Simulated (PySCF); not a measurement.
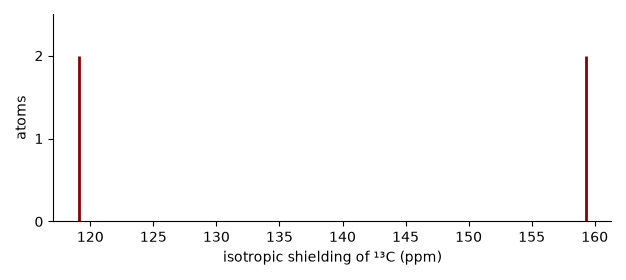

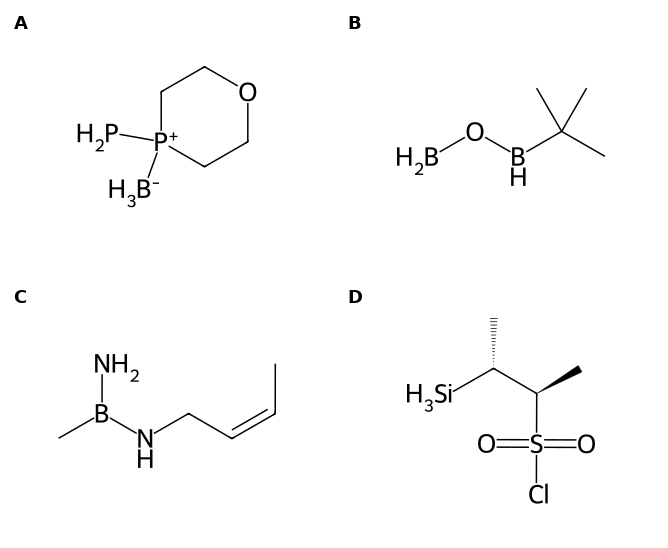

The sticks are computed shieldings of one of the molecules, for one fixed geometry (GFN2-xTB) with near-equal lines merged to their mean. Low shielding means a high chemical shift. Method: GIAO PBE0/pcSseg-1 NMR shielding, non-relativistic, gas phase (PySCF 2.14.0).

> Match the spectrum to a structure.

A, `[BH3-][P+]1(P)CCOCC1`. Its 4 C atoms give lines at 119.1 (2 atoms), 159.3 (2 atoms) ppm.

The geometry is semi-empirical. Around B, P, Si such bond lengths and angles can be off by a tenth of an ångström or more and by several degrees, and values that hang on the shape move with them.

Cost: 4 timed runs behind this (PBE0/pcSseg-1 NMR shielding; inputs of 19 to 21 atoms) took 32 to 54 s of wall time each, on one thread (processor not recorded).
